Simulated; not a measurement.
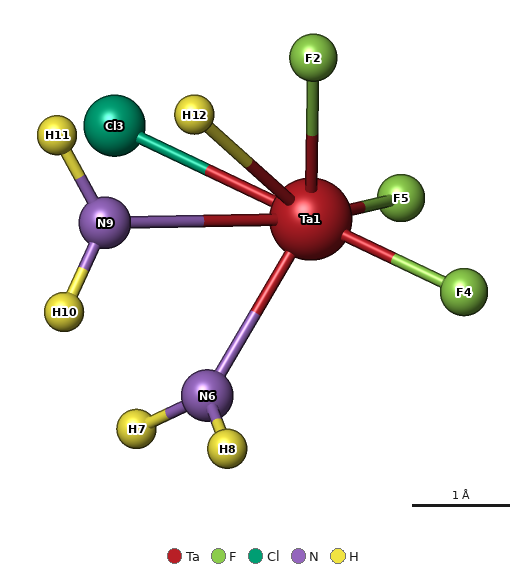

Figure 1. The starting structure (ball-and-stick view, seen at a tilt; atoms are numbered from 1 in the order of the input). Sticks mark near contacts. Bond lengths as drawn: Cl–Ta 2.47 Å, F–Ta 1.93 to 2.28 Å, H–N 1.06 Å, H–Ta 2.37 Å and N–Ta 2.16 to 2.46 Å.

Geometry relaxation of TaN2H5ClF3 (part 1 of 2)

- system: TaN2H5ClF3
- method: RKS PBE/def2-SVP

The input holds or restrains some coordinates. It belongs to a series of runs on one base structure; here: pulled along the bonds that form and break, towards end B. Figures and captions count atoms from 1; the log counts them from 0 in places.

What the program printed
```
The last accepted step is kept in [file] (removed where the run ends without a failure and the disk answers)
Engine: dft, aarch64-unknown-linux-gnu
Functional definition: PBE
  parameter kappa = 0.804
  parameter beta = 0.06672455060314922
  exchange = pbe_x(kappa = kappa, mu = beta*pi^2/3)
  correlation = pbe_c(beta = beta)
1577 factors; their error is unknown
mean field evaluation 1: about -25237.3993 eV, gradient 1.1e2 eV
mean field evaluation 2: about -24883.0756 eV, gradient 3.2e2 eV
mean field evaluation 4: about -25222.5117 eV, gradient 1.1e2 eV
mean field evaluation 8: about -25261.3483 eV, gradient 2.7e0 eV
mean field evaluation 16: about -25261.2748 eV, gradient 4.7e-2 eV
mean field evaluation 32: about -25261.1858 eV, gradient 1.3e0 eV
mean field -25261.27479552 eV, -928.3347260283 hartree, gradient 1.6e-5 eV, S^2 0.000000; 2 other end points of the search recorded, 0 dependent functions left out
the calculation of the forces begins
reference -25261.27486014 eV, -928.3347284031 hartree; 38, 38 occupied and 107, 107 virtual orbitals, 1577 factors
relax step   1: F+E_penalty+E_count = -25261.27479552 eV  Δ(F+E_penalty+E_count) = +0.000e0 eV  max|allowed force component| = 4.498e0 eV/Å  E_restraint = 23.10366917 eV  max|allowed force component, restraints' pulls added| = 2.265e1 eV/Å  Δτ_max = 0.0000 Å  (75 SCF iters, accepted)
  distance Ta 0 - N 8 = 2.4600 Å
  distance H 11 - F 1 = 1.3789 Å
  distance Ta 0 - F 1 = 2.2800 Å
  distance H 11 - N 8 = 1.5409 Å
these checks for a lower state are left out or cut short: starts, cluster_reference, orbital_swaps, neighbouring_geometries, increment
1577 factors; their error is unknown
mean field -25261.64673209 eV, -928.3483944450 hartree, gradient 1.9e-5 eV, S^2 0.000000; 0 other end points of the search recorded, 0 dependent functions left out
[... from here on the field's lines of each further geometry are left out, up to the last ...]
relax step   2: F+E_penalty+E_count = -25261.64673209 eV  Δ(F+E_penalty+E_count) = -3.719e-1 eV  max|allowed force component| = 3.964e0 eV/Å  E_restraint = 9.73805024 eV  max|allowed force component, restraints' pulls added| = 1.522e1 eV/Å  Δτ_max = 0.1953 Å  (45 SCF iters, accepted)
relax step   3: F+E_penalty+E_count = -25262.11246558 eV  Δ(F+E_penalty+E_count) = -4.657e-1 eV  max|allowed force component| = 3.819e0 eV/Å  E_restraint = 2.81375235 eV  max|allowed force component, restraints' pulls added| = 8.223e0 eV/Å  Δτ_max = 0.1948 Å  (47 SCF iters, accepted)
relax step   4: F+E_penalty+E_count = -25263.36211974 eV  Δ(F+E_penalty+E_count) = -1.250e0 eV  max|allowed force component| = 2.319e0 eV/Å  E_restraint = 0.25306106 eV  max|allowed force component, restraints' pulls added| = 3.548e0 eV/Å  Δτ_max = 0.1957 Å  (39 SCF iters, accepted)
relax step   5: F+E_penalty+E_count = -25264.51351391 eV  Δ(F+E_penalty+E_count) = -1.151e0 eV  max|allowed force component| = 1.152e0 eV/Å  E_restraint = 0.04355364 eV  max|allowed force component, restraints' pulls added| = 8.788e-1 eV/Å  Δτ_max = 0.1993 Å  (37 SCF iters, accepted)
relax step   6: F+E_penalty+E_count = -25265.00900913 eV  Δ(F+E_penalty+E_count) = -4.955e-1 eV  max|allowed force component| = 1.089e0 eV/Å  E_restraint = 0.05915246 eV  max|allowed force component, restraints' pulls added| = 2.506e0 eV/Å  Δτ_max = 0.1979 Å  (39 SCF iters, accepted)
relax step   7: F+E_penalty+E_count = -25265.30112304 eV  Δ(F+E_penalty+E_count) = -2.921e-1 eV  max|allowed force component| = 9.859e-1 eV/Å  E_restraint = 0.04082387 eV  max|allowed force component, restraints' pulls added| = 1.384e0 eV/Å  Δτ_max = 0.1950 Å  (37 SCF iters, accepted)
relax step   8: F+E_penalty+E_count = -25265.46774696 eV  Δ(F+E_penalty+E_count) = -1.666e-1 eV  max|allowed force component| = 8.536e-1 eV/Å  E_restraint = 0.03283568 eV  max|allowed force component, restraints' pulls added| = 6.763e-1 eV/Å  Δτ_max = 0.2000 Å  (38 SCF iters, accepted)
relax step   9: F+E_penalty+E_count = -25265.60605832 eV  Δ(F+E_penalty+E_count) = -1.383e-1 eV  max|allowed force component| = 8.620e-1 eV/Å  E_restraint = 0.02959665 eV  max|allowed force component, restraints' pulls added| = 3.948e-1 eV/Å  Δτ_max = 0.2000 Å  (38 SCF iters, accepted)
relax step  10: F+E_penalty+E_count = -25265.70503569 eV  Δ(F+E_penalty+E_count) = -9.898e-2 eV  max|allowed force component| = 9.616e-1 eV/Å  E_restraint = 0.02953942 eV  max|allowed force component, restraints' pulls added| = 6.545e-1 eV/Å  Δτ_max = 0.1950 Å  (38 SCF iters, accepted)
relax step  11: F+E_penalty+E_count = -25265.82572912 eV  Δ(F+E_penalty+E_count) = -1.207e-1 eV  max|allowed force component| = 8.856e-1 eV/Å  E_restraint = 0.03257417 eV  max|allowed force component, restraints' pulls added| = 6.025e-1 eV/Å  Δτ_max = 0.2000 Å  (36 SCF iters, accepted)
relax step  12: F+E_penalty+E_count = -25265.92796360 eV  Δ(F+E_penalty+E_count) = -1.022e-1 eV  max|allowed force component| = 1.147e0 eV/Å  E_restraint = 0.03485612 eV  max|allowed force component, restraints' pulls added| = 5.048e-1 eV/Å  Δτ_max = 0.1928 Å  (37 SCF iters, accepted)
relax step  13: F+E_penalty+E_count = -25265.98096558 eV  Δ(F+E_penalty+E_count) = -5.300e-2 eV  max|allowed force component| = 1.080e0 eV/Å  E_restraint = 0.05507789 eV  max|allowed force component, restraints' pulls added| = 1.675e0 eV/Å  Δτ_max = 0.1999 Å  (37 SCF iters, accepted)
relax step  14: F+E_penalty+E_count = -25265.96409255 eV  Δ(F+E_penalty+E_count) = +1.687e-2 eV  max|allowed force component| = 1.351e0 eV/Å  E_restraint = 0.07503189 eV  max|allowed force component, restraints' pulls added| = 2.950e0 eV/Å  Δτ_max = 0.1924 Å  (37 SCF iters, rejected (line search))
relax step  15: F+E_penalty+E_count = -25266.01591377 eV  Δ(F+E_penalty+E_count) = -3.495e-2 eV  max|allowed force component| = 1.158e0 eV/Å  E_restraint = 0.03758377 eV  max|allowed force component, restraints' pulls added| = 2.993e-1 eV/Å  Δτ_max = 0.0962 Å  (31 SCF iters, accepted)
the calculation of the forces begins
reference -25266.02434929 eV, -928.5092689102 hartree; 38, 38 occupied and 107, 107 virtual orbitals, 1577 factors
relax step  16: F+E_penalty+E_count = -25266.02427963 eV  Δ(F+E_penalty+E_count) = -8.366e-3 eV  max|allowed force component| = 1.114e0 eV/Å  E_restraint = 0.03711084 eV  max|allowed force component, restraints' pulls added| = 8.555e-2 eV/Å  Δτ_max = 0.0991 Å  (31 SCF iters, accepted)
  distance Ta 0 - N 8 = 2.1152 Å
  distance H 11 - F 1 = 0.9361 Å
  distance Ta 0 - F 1 = 3.1250 Å
  distance H 11 - N 8 = 2.2465 Å
1577 factors; their error is unknown
mean field evaluation 160: about -25044.2270 eV, gradient 2.7e2 eV
```

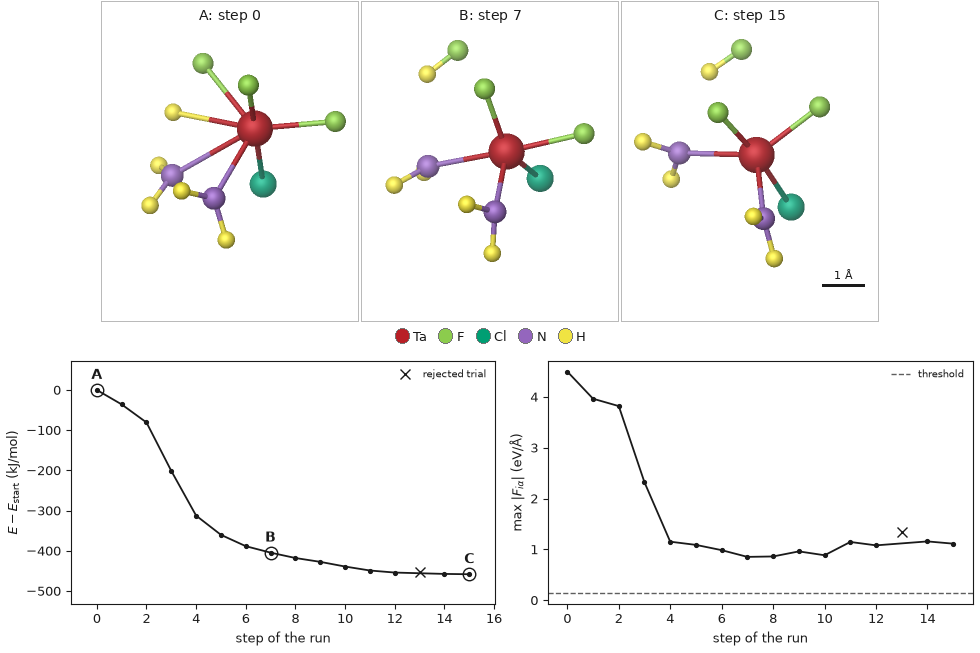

Figure 2. Frames of the restrained relaxation (ball-and-stick view, seen at a tilt) above the curves, on which the letters mark them (the first geometry is step 0 here and step 1 in the log).

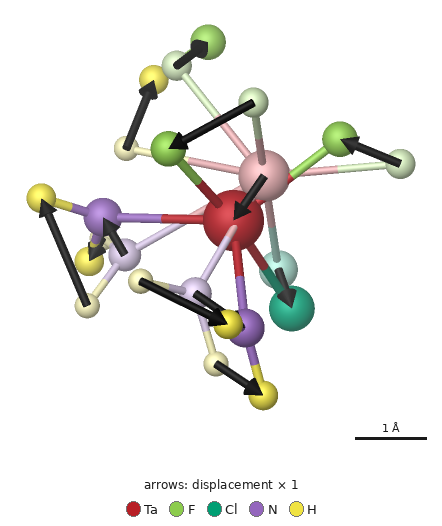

Figure 3. Start (faint) and end (solid) with the displacements as black arrows, at true length (ball-and-stick view, seen at a tilt). The two geometries are laid on each other by the best rigid fit. The atom that moves furthest after the best rigid fit is H10 (1.66 Å). By element the largest moves are H 1.66 Å, F 1.39 Å, N 0.91 Å, Ta 0.77 Å, Cl 0.65 Å. Among the contacts that change: Ta1–F2 2.280 → 3.125 Å, Ta1–H12 2.367 → 2.975 Å, F2–H12 1.379 → 0.936 Å, Ta1–N9 2.460 → 2.115 Å. New bonds form: F2–H12 (1.38 → 0.94 Å). Bonds break: Ta1–F2 (2.28 → 3.13 Å). Among the angles that change: N6–Ta1–N9 57.5° → 113.5°, F4–Ta1–N9 120.4° → 84.5°, Cl3–Ta1–N9 59.6° → 86.5°. The energy falls by 458.3 kJ/mol in 15 geometry steps. Largest force component: 4.5 eV/Å at the start, 1.1 eV/Å at the end. The line search rejected the trial step at point 13 (counted from 0) and went back. (Atoms are counted from 1 in the order of the input.)

```
mean field -25266.02427963 eV, -928.5092663501 hartree, gradient 1.7e-5 eV, S^2 0.000000; 1 other end points of the search recorded, 0 dependent functions left out
the calculation of the forces begins
reference -25266.02434929 eV, -928.5092689102 hartree; 38, 38 occupied and 107, 107 virtual orbitals, 1577 factors
Total energy: -25266.02434929 eV, -928.5092689102 hartree
Atom 0 at    -0.204546    -0.689469     0.250732 Å, force     1.073366    -0.709950     0.532428 eV/Å
Atom 1 at     2.623428     0.637935     0.331059 Å, force    -0.185957     0.388951    -0.178360 eV/Å
Atom 2 at    -0.604474    -0.063605     2.488375 Å, force     0.025501    -0.021057    -0.085551 eV/Å
Atom 3 at     0.335990    -1.362940    -1.438083 Å, force    -0.019653    -0.016510     0.036005 eV/Å
Atom 4 at    -0.249044     1.084672    -0.416983 Å, force     0.003033     0.005926     0.014980 eV/Å
Atom 5 at    -1.951556    -1.568823     0.087137 Å, force     0.034979     0.009752    -0.029056 eV/Å
Atom 6 at    -2.610697    -1.711468     0.857462 Å, force    -0.031131     0.008896     0.014077 eV/Å
Atom 7 at    -2.277316    -2.018642    -0.775241 Å, force     0.000549    -0.020383    -0.003813 eV/Å
Atom 8 at     1.308135    -1.956723     1.012267 Å, force    -0.692208     1.113619    -0.533317 eV/Å
Atom 9 at     1.720205    -2.700799     0.438087 Å, force    -0.018459     0.008358    -0.010422 eV/Å
Atom 10 at     1.364748    -2.192589     2.007820 Å, force     0.014727    -0.010839    -0.002192 eV/Å
Atom 11 at     2.703528    -0.228549     0.676168 Å, force    -0.204747    -0.756763     0.245221 eV/Å
Dipole moment:    -0.327414    -0.877529     0.152148 e Å
```

Trajectory as extended XYZ (Å, eV, eV/Å), 16 frames, from step=1 to step=16
```
12
Properties=species:S:1:pos:R:3:forces:R:3 step=1 energy=-25261.27480
Ta    0.0000    0.0000    0.0000    0.0076  -4.4981   1.9501
F     2.2800    0.0000    0.0000   -2.4151  -0.7852   0.6025
Cl    0.0000    0.0000    2.4700   -1.0140   2.7050   0.0977
F     0.0000    0.0000   -1.9300    0.4357  -0.0732   0.9121
F    -0.9650    1.6714    0.0000    0.7001  -1.2519   0.2434
N    -1.0800   -1.8706    0.0000   -1.5823   2.5030  -1.6555
H    -1.8056   -2.0636    0.7482    0.9767  -0.0478  -1.1570
H    -0.8844   -2.5955   -0.7482   -0.7017   0.9436   0.9674
N     0.7757   -1.9759    1.2433    4.4452   1.5563  -1.1391
H     0.2944   -2.9105    1.1069    1.6877   0.7965  -0.3185
H     1.5912   -1.8927    1.9153   -1.3183  -0.8860   0.8090
H     1.9521   -1.1336    0.7133   -1.2217  -0.9621  -1.3121
12
Properties=species:S:1:pos:R:3:forces:R:3 step=2 energy=-25261.64673
Ta   -0.1478   -0.1015    0.0506    1.5514  -3.2728   0.8813
F     2.4278   -0.0549    0.0355   -2.2084  -2.0842   1.4033
Cl   -0.0147    0.0339    2.4753   -0.9722   2.6852   0.4010
F     0.0036   -0.0029   -1.9081    0.3966  -0.2284   1.6665
F    -0.9591    1.6546    0.0042    0.2160  -1.1743   0.3239
N    -1.1092   -1.8521   -0.0211   -2.4956   1.4731  -1.6321
H    -1.7988   -2.0655    0.7388    0.6703  -0.3071  -0.7805
H    -0.8917   -2.5867   -0.7406   -0.7059   0.7348   0.6616
N     0.7082   -1.9674    1.2544    3.9639   1.3245  -0.9403
H     0.3055   -2.9122    1.0990    1.0744   0.2309  -0.0166
H     1.5628   -1.9017    1.9158   -1.6495  -0.6610  -0.3097
H     2.0718   -1.0146    0.6150    0.1591   1.2792  -1.6584
12
Properties=species:S:1:pos:R:3:forces:R:3 step=3 energy=-25262.11247
Ta   -0.2478   -0.1894    0.0919    2.7496  -0.5632   0.4246
F     2.5511   -0.1051    0.0676   -1.0138  -0.4401   0.3846
Cl   -0.0294    0.0756    2.4844   -0.8323   2.4282   0.4608
F     0.0101   -0.0085   -1.8757    0.3317  -0.4448   2.0924
F    -0.9591    1.6327    0.0105    0.0316  -1.3304   0.3340
N    -1.1574   -1.8402   -0.0476   -3.4400  -0.3687  -1.7545
H    -1.7947   -2.0754    0.7330    0.2702  -0.5485  -0.3679
H    -0.9035   -2.5799   -0.7352   -0.7022   0.4517   0.3601
N     0.6413   -1.9619    1.2572    3.8189   1.4752  -0.5747
H     0.3132   -2.9170    1.1014    0.5256  -0.3408  -0.0084
H     1.5334   -1.9083    1.8975   -1.9426  -0.4409  -0.8856
H     2.2012   -0.8938    0.5338    0.2031   0.1224  -0.4654
12
Properties=species:S:1:pos:R:3:forces:R:3 step=4 energy=-25263.36212
Ta   -0.2845   -0.2635    0.1561    1.9598  -0.2924   0.2613
F     2.7317   -0.0893    0.0681    0.2315   1.7339  -0.8485
Cl   -0.0734    0.2184    2.5119   -0.4318   1.2989   0.0405
F     0.0414   -0.0451   -1.7644    0.5131  -0.4967   1.5685
F    -0.9689    1.5603    0.0378   -0.1237  -1.0481   0.2741
N    -1.3291   -1.8313   -0.1346   -2.3193  -0.0820  -0.3508
H    -1.8110   -2.1353    0.7341    0.1316  -0.4346  -0.5754
H    -0.9624   -2.5852   -0.7421   -0.5995   0.2668   0.0939
N     0.6382   -1.9466    1.2040    2.3105   1.0931  -0.6980
H     0.3315   -2.9214    1.0982    0.3452   0.0264  -0.0754
H     1.4708   -1.9121    1.8700   -1.2934  -0.0741  -0.5412
H     2.3741   -0.8198    0.4796   -0.7240  -1.9912   0.8509
12
Properties=species:S:1:pos:R:3:forces:R:3 step=5 energy=-25264.51351
Ta   -0.2880   -0.3197    0.2054    1.1524  -0.8615   0.4788
F     2.7967   -0.0138    0.0525   -0.3975   0.2069   0.0435
Cl   -0.1229    0.3681    2.5037   -0.0779   0.2940  -0.0217
F     0.1696   -0.1270   -1.6356    0.5761  -0.2942   0.5384
F    -1.0150    1.4546    0.0823   -0.3263  -0.4102  -0.0786
N    -1.5001   -1.7999   -0.1669   -0.8073   0.4112   0.4389
H    -1.8633   -2.1905    0.7213   -0.1520  -0.2502  -0.4659
H    -1.1059   -2.5287   -0.7837   -0.4401   0.1446  -0.0453
N     0.7391   -1.9526    1.1216    0.9619   1.0922  -0.2597
H     0.4050   -2.9227    1.0678    0.2660   0.0591  -0.1578
H     1.4072   -1.9000    1.9265   -0.6362   0.0631  -0.4787
H     2.5359   -0.8388    0.4238   -0.1192  -0.4551   0.0082
12
Properties=species:S:1:pos:R:3:forces:R:3 step=6 energy=-25265.00901
Ta   -0.2987   -0.3544    0.2372    1.0455  -0.8309   0.3034
F     2.7966    0.0511    0.1221   -0.4160  -1.0894   0.3275
Cl   -0.1308    0.4044    2.5053   -0.0416   0.1147  -0.0897
F     0.3296   -0.2059   -1.5500    0.3047  -0.2067   0.4679
F    -1.0998    1.3750    0.0475   -0.2322  -0.2533  -0.0768
N    -1.6185   -1.7539   -0.1454   -0.0842   0.1636   0.4654
H    -1.9619   -2.2190    0.7136   -0.2171  -0.0491  -0.3760
H    -1.2696   -2.4579   -0.8193   -0.4049   0.1799  -0.0157
N     0.8235   -1.9398    1.0918    0.3760   0.9517  -0.0936
H     0.5257   -2.9200    1.0214    0.1807  -0.0037  -0.1714
H     1.3918   -1.8634    1.9628   -0.3984   0.0749  -0.5011
H     2.6704   -0.8872    0.3316   -0.1125   0.9485  -0.2401
```

The PBE/def2-SVP relaxation behind this (12 atoms in its input) took 38 s on 4 threads of Arm Neoverse V2, with a peak memory of 0.22 GiB. Launch command: `dft run input.yaml --threads 4 --pin off --max-ram 5120MiB --backend cpu --events-out ev --progress --plain --runs-dir out`. The host was shared with other jobs. The program was a development build.
